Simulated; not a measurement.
C₃H₉BO: several calculations on one system

Part 1: Relaxation

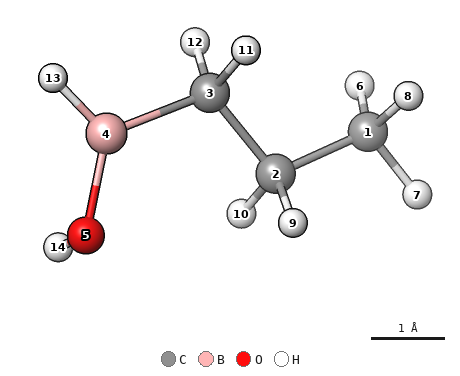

C$_{3}$H$_{9}$BO, before the relaxation. The picture is a ball-and-stick view, seen at a tilt.

The run was meant to prepare an end point of a later path (torsion) calculation, from a guessed geometry; whether the relaxed structure still is that end point isn't judged here.

All numbers below come from an electronic-structure code, RKS PBE/def2-SVP.

Input
```yaml
crystal:
  periodic: [false, false, false]
  atoms:
    - { symbol: C, position_ang: [-1.4448, 0.9988, 0.8346] }
    - { symbol: C, position_ang: [-0.3441, 0.6214, -0.0854] }
    - { symbol: C, position_ang: [0.2557, -0.6875, 0.3812] }
    - { symbol: B, position_ang: [1.5773, -1.1446, -0.5365] }
    - { symbol: O, position_ang: [1.9224, -0.3731, -1.7082] }
    - { symbol: H, position_ang: [-2.2867, 0.2818, 0.8223] }
    - { symbol: H, position_ang: [-1.9031, 1.9978, 0.4573] }
    - { symbol: H, position_ang: [-1.0919, 1.2162, 1.8546] }
    - { symbol: H, position_ang: [0.4288, 1.4486, -0.0432] }
    - { symbol: H, position_ang: [-0.7259, 0.5031, -1.0964] }
    - { symbol: H, position_ang: [0.6615, -0.5651, 1.4516] }
    - { symbol: H, position_ang: [-0.4579, -1.486, 0.4103] }
    - { symbol: H, position_ang: [2.0322, -2.1251, -0.2863] }
    - { symbol: H, position_ang: [1.3635, -0.7154, -2.4271] }
basis:
  gaussian: { orbitals: def2-SVP }
hamiltonian:
  xc: pbe
relax:
  f_tol: 0.015
  max_steps: 40
```

Command:
```bash
dft run input.yaml --threads 2 --pin off --max-ram 3072MiB --backend cpu --events-out ev --progress --plain --runs-dir out
```

Predict the outcome.

The atom that moves furthest after the best rigid fit is H14 (0.92 Å). Largest moves by element: H 0.92 Å, O 0.36 Å, B 0.18 Å, C 0.09 Å. Among the contacts that change: B4–H13 1.109 → 1.222 Å, C3–B4 1.673 → 1.581 Å, B4–O5 1.445 → 1.363 Å, C1–H7 1.162 → 1.109 Å. Bond angles that change, for instance: O5–B4–H13 123.8° → 114.8°, B4–O5–H14 105.9° → 111.9°, C3–B4–H13 116.2° → 121.8°. Among other motions, groups turn about B4–O5 by about 90°. The energy falls by 31.6 kcal/mol in 14 accepted moves (16 points after the start). The largest force component goes from 3.8 to 0.0015 eV/Å. The line search rejected the trial steps at points 7, 15 of the run, counted from 0. Cost: 42 s on 2 threads of Arm Neoverse V1, on a shared host, peak memory 0.14 GiB.

The structure at the end:

```xyz
14

C    -1.4707    1.0691    0.7948
C    -0.3610    0.5755   -0.1375
C     0.3355   -0.7077    0.3385
B     1.4862   -1.2961   -0.5725
O     1.8757   -0.7303   -1.7493
H    -2.2669    0.3039    0.9087
H    -1.9483    1.9967    0.4182
H    -1.0744    1.2837    1.8093
H     0.3940    1.3866   -0.2589
H    -0.7919    0.4120   -1.1528
H     0.7634   -0.5642    1.3595
H    -0.4113   -1.5239    0.4893
H     2.0961   -2.3086   -0.2640
H     1.3607    0.0744   -1.9543
```

After the run, drawn alike:

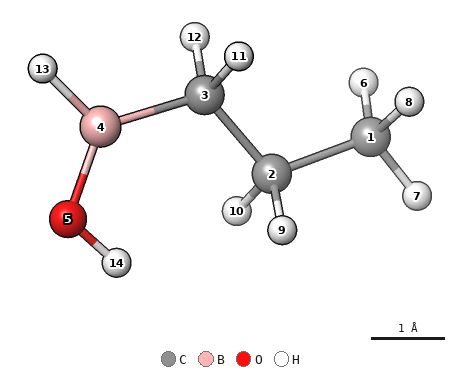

Part 2: Relaxation

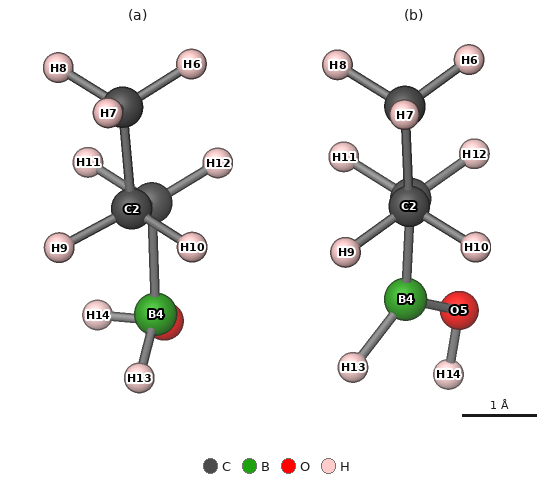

The structure of C3H9BO before (left) and after (right) a relaxation, at one scale.

Style: ball-and-stick. Shown from a free direction.

The run was meant to prepare an end point of a later path (torsion) calculation, from a guessed geometry; whether the relaxed structure still is that end point isn't judged here.

Method: RKS PBE/def2-SVP. Settings: no spin polarisation; force threshold 0.015 eV/Å; at most 40 steps.

**What changed between the two?**

After 16 accepted moves (17 points after the start) the energy has fallen by 130.8 kJ/mol. The largest force component goes from 4.5 to 0.0091 eV/Å. The line search rejected the trial step at point 9 of the run, counted from 0. The largest move after the best rigid fit is that of an H atom, 1.30 Å. By element the largest moves are H 1.30 Å, B 0.43 Å, O 0.34 Å, C 0.25 Å. Some distances before and after: B–H 1.109 → 1.229 Å, B–C 1.673 → 1.573 Å, B–O 1.445 → 1.365 Å, C–H 1.162 → 1.110 Å. Bond angles that change, for instance: B–O–H 105.9° → 112.2°, H–C–H 110.7° → 105.2°, C–B–H 116.2° → 121.6°. Among other motions, groups turn about B–O by about 90°, B–C by about 40°. The run took 43 s on 2 threads of Arm Neoverse V1, on a shared host, peak memory 0.14 GiB.

Part 3: Path

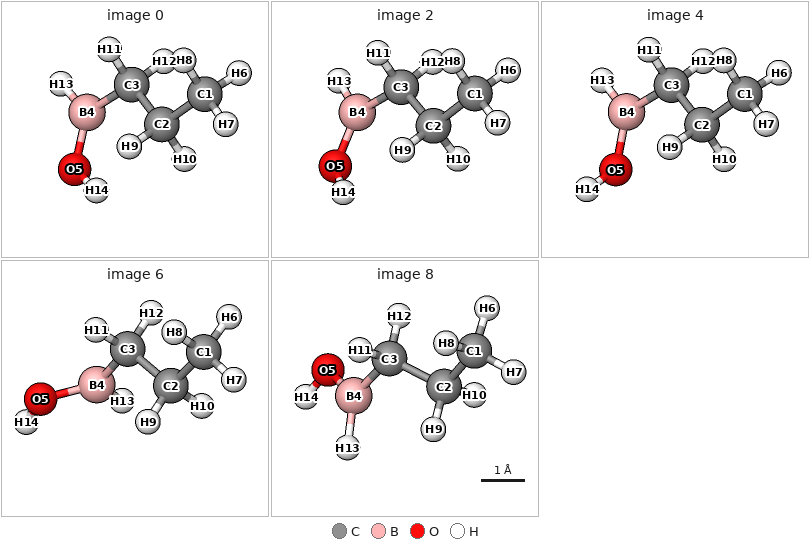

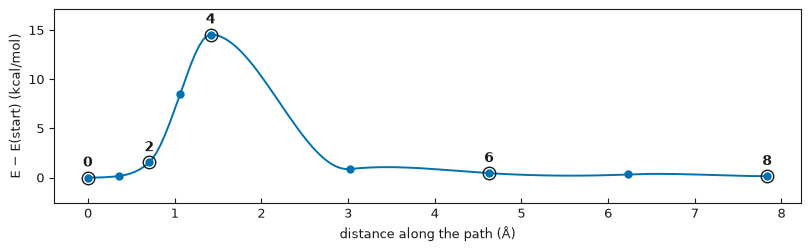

A nudged-elastic-band calculation for C₃H₉BO. Images are numbered from 0 (start) to 8 (end). Style: ball-and-stick. Shown from a free direction.

These are results of RKS PBE/def2-SVP, not measurements. Run with 7 movable images; climbing image; force threshold 0.03 eV/Å; iteration limit 60; starting path through a guess of the saddle point.

Q: Describe the mechanism and the energy profile.

A: The motion is a rotation about the C3–B4 bond by about 220°, with a turn of about 180° about B4–O5. No bond forms or breaks between the ends. Bond angles that change up to the highest image, for instance: B4–O5–H14 111.9° → 124.9°, O5–B4–H13 114.8° → 118.2°. Forward barrier 14.6 kcal/mol, backward barrier 14.4 kcal/mol, with image 4 at the top; the reaction energy is +0.1 kcal/mol. The band converged in 34 iterations. The largest component of the band force went from 180 to 0.019 eV/Å. The climbing image converged on the top of the path. Its vibrational analysis gives one imaginary mode (820i cm⁻¹), as a transition state must have.

Cost: 8.5 min on 2 threads of Arm Neoverse V1, on a shared host, peak memory 0.15 GiB.
